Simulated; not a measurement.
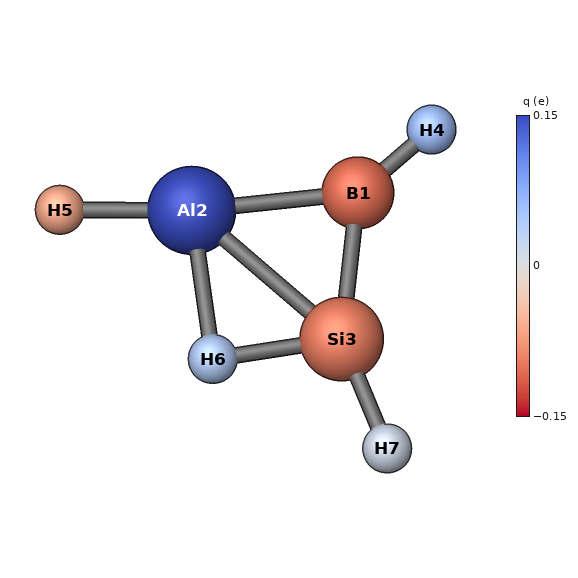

Atoms are coloured by their Mulliken charges. Computed geometry: PBE0-D4/def2-TZVP optimisation. No frequency run is at hand to confirm it as a minimum. Method: RKS PBE0-D4/def2-TZVP.

Give the Mulliken charges atom by atom.

```json
{"atom": "B1", "value (e)": "−0.10"}
{"atom": "Al2", "value (e)": "0.15"}
{"atom": "Si3", "value (e)": "−0.09"}
{"atom": "H4", "value (e)": "0.05"}
{"atom": "H5", "value (e)": "−0.06"}
{"atom": "H6", "value (e)": "0.04"}
{"atom": "H7", "value (e)": "0.01"}
```

Mulliken values depend strongly on the basis set and can even reverse the polarity of a bond.

Cost: the PBE0-D4/def2-TZVP run behind this (7 atoms in its input) took 14 s of wall time on 2 threads of Arm Neoverse V2. The host was shared with other jobs. The program was a development build.
